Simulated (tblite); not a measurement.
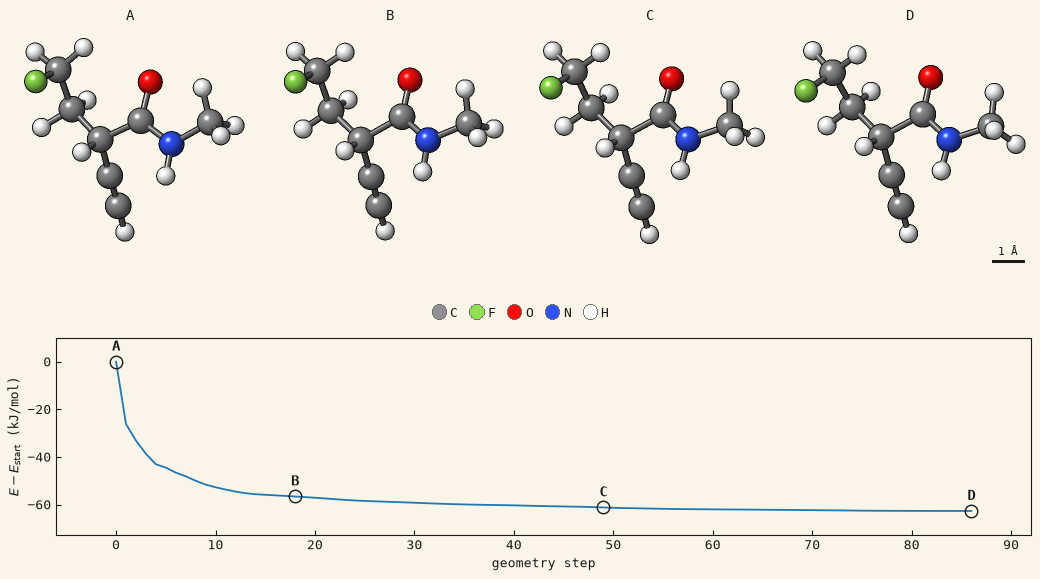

Frames of a relaxation of C$_{7}$H$_{10}$FNO, marked on the history of the run. Style: ball-and-stick. Shown at a tilt.

All numbers below come from GFN2-xTB geometry optimisation, gas phase (tblite). 

**What happens along the run?**

The energy falls by 62.7 kJ/mol in 86 geometry steps. The largest move after the best rigid fit is that of an H atom, 0.61 Å. Largest moves by element: H 0.61 Å, F 0.43 Å, C 0.22 Å, N 0.20 Å, O 0.17 Å. Near-neighbour distances that change, for instance: C–N 1.432 → 1.349 Å, C–C 1.473 → 1.539 Å, C–O 1.271 → 1.211 Å, C–H 1.130 → 1.092 Å. Bond angles that change, for instance: C–C–N 123.2° → 112.9°, O–C–N 115.7° → 123.8°, C–C–H 115.9° → 111.3°. Groups turn about C–N by about 25°. The run took 0.89 s on 1 thread of Intel(R) Xeon(R) Processor @ 2.70GHz (shared host). From step 0 to 18: an H atom moves most (0.24 Å), energy −56.6 kJ/mol. From step 18 to 49: an H atom moves most (0.30 Å), energy −4.60 kJ/mol. From step 49 to 86: an H atom moves most (0.30 Å), energy −1.47 kJ/mol.
